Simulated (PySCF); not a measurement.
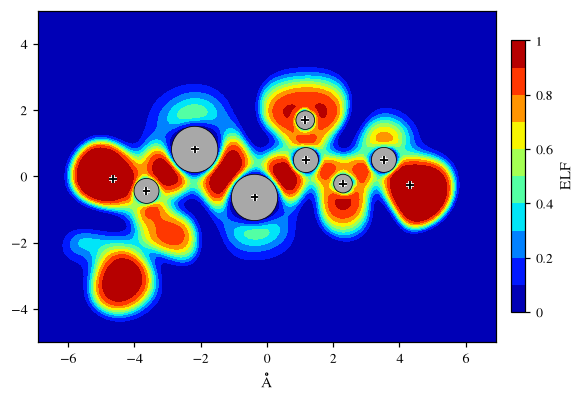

The electron localisation function on a plane through atoms (crosses mark nuclei in the plane; grey discs cover the cores).

The calculation used PySCF 2.14.0, PBE0/pcSseg-1, SCF density, gas phase, non-relativistic.

Candidates:
A. C₄H₁₁FO₃Si₂
B. C₃H₇B₂FO (SMILES BOB/C=C\CF)
C. C₄H₉BNP

Q: Which candidate gave the map?

A: Candidate A: C₄H₁₁FO₃Si₂ on the plane of atoms C3, Si5 and Si6, which holds C, O, Si and H. C–O (1.21 Å): the ELF peaks at about 0.85 between the atoms: a multiple bond. C–Si (1.92 Å): the ELF peaks at about 1 between the atoms: a shared electron pair.

Cost: 3 timed runs behind this (PBE0/pcSseg-1 NMR shielding; inputs of 14 to 21 atoms) needed 35 s to 1.8 min of wall time each, on one thread of Arm Neoverse N1. The hosts were shared, so the times are rough.
